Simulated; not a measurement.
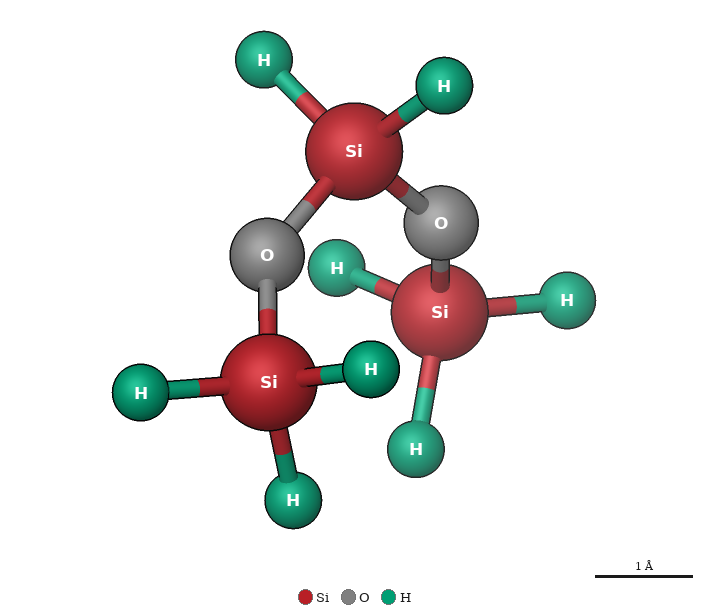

Starting geometry of the run.

Input file:

```yaml
crystal:
  periodic: [false, false, false]
  atoms:
    - {symbol: Si, position_ang: [-1.666608, 1.586943, 0.756842]}
    - {symbol: O, position_ang: [-0.292566, 0.792014, 1.157997]}
    - {symbol: Si, position_ang: [0.467304, -0.646378, 1.202285]}
    - {symbol: O, position_ang: [0.633286, -1.260950, -0.295358]}
    - {symbol: Si, position_ang: [1.269831, -1.039013, -1.787507]}
    - {symbol: H, position_ang: [-1.673212, 2.889511, 1.464784]}
    - {symbol: H, position_ang: [-2.856808, 0.792617, 1.159784]}
    - {symbol: H, position_ang: [-1.706876, 1.815900, -0.710110]}
    - {symbol: H, position_ang: [-0.335135, -1.613284, 1.985217]}
    - {symbol: H, position_ang: [1.801877, -0.417613, 1.800869]}
    - {symbol: H, position_ang: [0.436130, -0.077921, -2.553835]}
    - {symbol: H, position_ang: [2.654574, -0.508608, -1.682517]}
    - {symbol: H, position_ang: [1.288603, -2.347816, -2.483649]}
basis:
  gaussian: {orbitals: "6-31G*"}
hamiltonian: {xc: {name: revPBE}, dispersion: d3bjatm}
md: {timestep: 1 fs, n_steps: 30, ensemble: nve, temperature: 700, initial_velocities: maxwell_boltzmann, seed: 529}
```

It was started with:

```sh
dft run in.yaml --threads 4 --pin off --events-out ev --progress --plain --max-ram 10444MiB
```

What the program printed (its end):

```
mean field -27852.27695147 eV, -1023.5522990150 hartree, gradient 8.9e-5 eV, S^2 0.000000; 0 other end points of the search recorded, 0 dependent functions left out
the calculation of the forces begins
reference -27852.27701334 eV, -1023.5523012886 hartree; 33, 33 occupied and 70, 70 virtual orbitals, 1248 factors
1248 factors; their error is unknown
mean field -27852.27695147 eV, -1023.5522990150 hartree, gradient 8.9e-5 eV, S^2 0.000000; 1 other end points of the search recorded, 0 dependent functions left out
the calculation of the forces begins
reference -27852.27701334 eV, -1023.5523012886 hartree; 33, 33 occupied and 70, 70 virtual orbitals, 1248 factors
md step    30: t =    30.00 fs  T =   386.0 K  F+E_penalty+E_count = -27852.93746570 eV  E_kin = 0.548820 eV  conserved = -27852.38864607 eV  (27 SCF iters, 3 dispersion substeps)
Total energy: -27852.93752757 eV, -1023.5765747390 hartree
Atom 0 at    -1.756678     1.584019     0.831747 Å, force     1.674228    -0.221968     0.295264 eV/Å
Atom 1 at    -0.162634     0.994773     1.227290 Å, force    -1.219963    -1.421635    -0.860760 eV/Å
Atom 2 at     0.397105    -0.667270     1.182828 Å, force     0.179785     2.143585    -0.372985 eV/Å
Atom 3 at     0.613563    -1.342907    -0.345104 Å, force    -0.005362     0.484781    -0.015374 eV/Å
Atom 4 at     1.370693    -1.072178    -1.855381 Å, force    -0.062942    -0.293210     1.128371 eV/Å
Atom 5 at    -1.558018     3.047169     0.892398 Å, force    -0.243883     0.372426     0.307494 eV/Å
Atom 6 at    -2.805529     0.994778     1.696090 Å, force    -0.170928     0.011973     0.428747 eV/Å
Atom 7 at    -2.239339     1.338228    -0.535625 Å, force     0.030432    -0.341080    -0.656389 eV/Å
Atom 8 at    -0.419303    -1.532042     2.020066 Å, force    -0.771423    -0.602107     0.040876 eV/Å
Atom 9 at     1.615785    -0.405738     1.954830 Å, force     0.821705    -0.273897    -0.059148 eV/Å
Atom 10 at     0.689124    -0.078137    -2.695474 Å, force    -0.241641     0.558036    -0.059983 eV/Å
Atom 11 at     2.821605    -0.857748    -1.702095 Å, force     0.413823     0.594793     0.253273 eV/Å
Atom 12 at     1.410806    -2.303496    -2.613689 Å, force    -0.403832    -1.011697    -0.429385 eV/Å
Dipole moment:    -0.102924    -0.051974    -0.140721 e Å
```

Self-consistency was reached.

Cost: the calculation behind this (13 atoms in its input) took 45 s of wall time on 4 threads of Arm Neoverse V1. The host was shared, so the time is rough. The program was a development build.
